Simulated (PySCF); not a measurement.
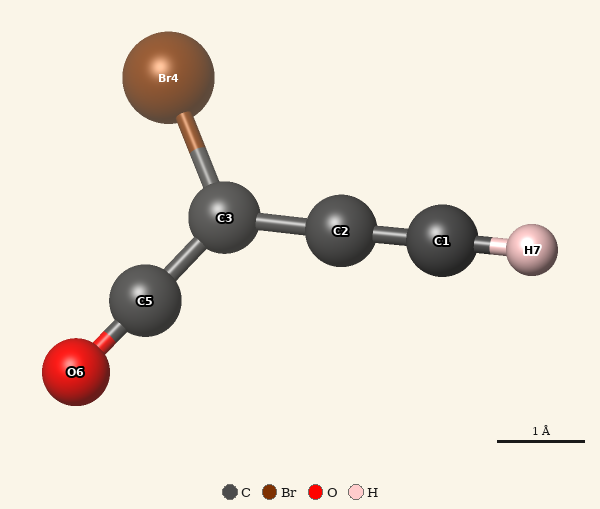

**Figure 1.** The structure as given in the input (ball-and-stick view, seen at a tilt; atoms are numbered from 1 in the order of the input).

**What a change does: NMR shielding calculation on C4HBrO**

System: C4HBrO, SMILES C#CC(Br)=C=O.
Method of run 1: GIAO PBE0/aug-cc-pVDZ NMR shielding, non-relativistic, gas phase (PySCF 2.14.0).

The geometry comes from this level: PBE0-D3(BJ)/def2-SVP. Text and figures count atoms from 1; the logs count them from 0 in places.

## Input, run 1
```
{"job": {"kind": "nmr", "xc": "PBE0", "basis": "aug-cc-pVDZ", "pop": true}, "charge": 0, "multiplicity": 1}
C      1.935881    -0.366232    -0.143032
C      0.776608    -0.032710     0.001991
C     -0.558684     0.371483     0.182266
Br    -1.006706     2.000082     1.057930
C     -1.596252    -0.347690    -0.239096
O     -2.504380    -0.964356    -0.600187
H      2.959951    -0.660998    -0.279235
```

The first line tells a small driver script what to run in PySCF; the rest is the geometry in Å.

Hardware: 1 CPU thread, shared host.

## Output (run 1)
```
coarse grid: 35704 points
cycle   1  E = -2801.6337433428  dE =  9.144e-02  |g| = 6.621e-01  |ddm| = 1.083e+01
cycle   2  E = -2801.2632905524  dE =  3.705e-01  |g| = 1.533e+00  |ddm| = 3.377e+00
cycle   3  E = -2801.7198738410  dE = -4.566e-01  |g| = 1.764e-01  |ddm| = 2.184e+00
cycle   4  E = -2801.7270515321  dE = -7.178e-03  |g| = 8.041e-02  |ddm| = 4.667e-01
cycle   5  E = -2801.7286008594  dE = -1.549e-03  |g| = 2.291e-02  |ddm| = 1.698e-01
cycle   6  E = -2801.7287045658  dE = -1.037e-04  |g| = 9.323e-03  |ddm| = 6.630e-02
cycle   7  E = -2801.7287280504  dE = -2.348e-05  |g| = 2.564e-03  |ddm| = 2.218e-02
cycle   8  E = -2801.7287297583  dE = -1.708e-06  |g| = 6.004e-04  |ddm| = 6.262e-03
final grid: 74488 points
cycle   9  E = -2801.7287563490  dE =  2.213e-08  |g| = 7.290e-04  |ddm| = 5.463e-03
cycle  10  E = -2801.7287562583  dE =  9.073e-08  |g| = 9.725e-04  |ddm| = 3.282e-03
cycle  11  E = -2801.7287564739  dE = -2.157e-07  |g| = 8.562e-05  |ddm| = 1.785e-03
cycle  12  E = -2801.7287564755  dE = -1.553e-09  |g| = 2.584e-05  |ddm| = 1.891e-04
cycle  13  E = -2801.7287564756  dE = -1.282e-10  |g| = 8.008e-06  |ddm| = 4.706e-05
converged SCF energy = -2801.7287564756

GIAO shielding tensors (ppm)
atom      isotropic    diamagn.    paramagn.     s11        s22        s33       span
  0 C       94.703     229.297    -134.594     43.733     63.595    176.783    133.050
  1 C      129.616     286.008    -156.392     38.418     52.033    298.396    259.978
  2 C      150.991     233.889     -82.898    128.102    160.823    164.048     35.946
  3 Br    2297.694    3112.246    -814.552   1629.941   2411.572   2851.569   1221.628
  4 C       -7.130     258.159    -265.289    -57.502    -37.990     74.102    131.605
  5 O      -54.993     394.531    -449.524   -151.948   -139.421    126.390    278.338
  6 H       27.087      33.816      -6.729     23.591     24.401     33.267      9.676
```

The input of run 2 differs as follows (lines with − go, lines with + come):
```diff
-"basis": "aug-cc-pVDZ"
+"basis": "cc-pVTZ"
```

How does run 2 compare with run 1?

The total energy of run 2 is 77.1 kcal/mol lower, which measures the change of settings and not a stability. The LUMO goes from −2.66 to −2.56 eV. The dipole moment goes from 0.88 to 0.82 D. Of all shieldings, the largest change is that of Br4, by −29.0 ppm. The number of SCF iterations is the same. The basis functions go from 160 to 207.

## Output (run 2)
```
coarse grid: 35704 points
cycle   1  E = -2801.7487499850  dE =  5.848e-02  |g| = 7.291e-01  |ddm| = 6.312e+00
cycle   2  E = -2801.3593490478  dE =  3.894e-01  |g| = 1.612e+00  |ddm| = 2.502e+00
cycle   3  E = -2801.8402742010  dE = -4.809e-01  |g| = 2.137e-01  |ddm| = 1.791e+00
cycle   4  E = -2801.8491946011  dE = -8.920e-03  |g| = 9.933e-02  |ddm| = 4.217e-01
cycle   5  E = -2801.8514528081  dE = -2.258e-03  |g| = 2.854e-02  |ddm| = 1.474e-01
cycle   6  E = -2801.8515883204  dE = -1.355e-04  |g| = 1.272e-02  |ddm| = 4.732e-02
cycle   7  E = -2801.8516304256  dE = -4.211e-05  |g| = 3.273e-03  |ddm| = 2.122e-02
cycle   8  E = -2801.8516331855  dE = -2.760e-06  |g| = 6.506e-04  |ddm| = 5.614e-03
final grid: 74488 points
cycle   9  E = -2801.8516517288  dE =  2.557e-08  |g| = 8.056e-04  |ddm| = 3.099e-03
cycle  10  E = -2801.8516516131  dE =  1.157e-07  |g| = 1.131e-03  |ddm| = 2.592e-03
cycle  11  E = -2801.8516518654  dE = -2.523e-07  |g| = 2.010e-04  |ddm| = 1.481e-03
cycle  12  E = -2801.8516518731  dE = -7.691e-09  |g| = 2.700e-05  |ddm| = 2.393e-04
cycle  13  E = -2801.8516518733  dE = -1.537e-10  |g| = 1.259e-05  |ddm| = 4.693e-05
converged SCF energy = -2801.8516518733

GIAO shielding tensors (ppm)
atom      isotropic    diamagn.    paramagn.     s11        s22        s33       span
  0 C       80.566     261.833    -181.267     24.424     44.601    172.672    148.249
  1 C      116.971     259.199    -142.228     17.184     34.731    299.000    281.816
  2 C      144.883     250.789    -105.906    126.347    152.328    155.974     29.627
  3 Br    2268.675    3119.226    -850.551   1624.488   2326.627   2854.911   1230.423
  4 C      -19.910     257.578    -277.488    -75.609    -58.821     74.700    150.309
  5 O      -77.931     398.413    -476.343   -172.508   -164.537    103.253    275.761
  6 H       27.166      30.671      -3.504     23.562     24.415     33.521      9.959
```

## The two runs side by side

```csv
quantity,run 1,run 2
outcome,converged,converged
total energy (hartree),−2801.728756,−2801.851652
HOMO (eV),−6.76,−6.72
LUMO (eV),−2.66,−2.56
dipole moment (D),0.88,0.82
shielding of C1 (ppm),94.7,80.6
shielding of C2 (ppm),129.6,117.0
shielding of C3 (ppm),151.0,144.9
shielding of Br4 (ppm),2297.7,2268.7
shielding of C5 (ppm),−7.1,−19.9
shielding of O6 (ppm),−55.0,−77.9
shielding of H7 (ppm),27.1,27.2
SCF iterations,13,13
basis functions,160,207
wall time (shared host),15 s,22 s
```

For both runs: Spin–orbit coupling is left out, which matters for the heavy atoms.
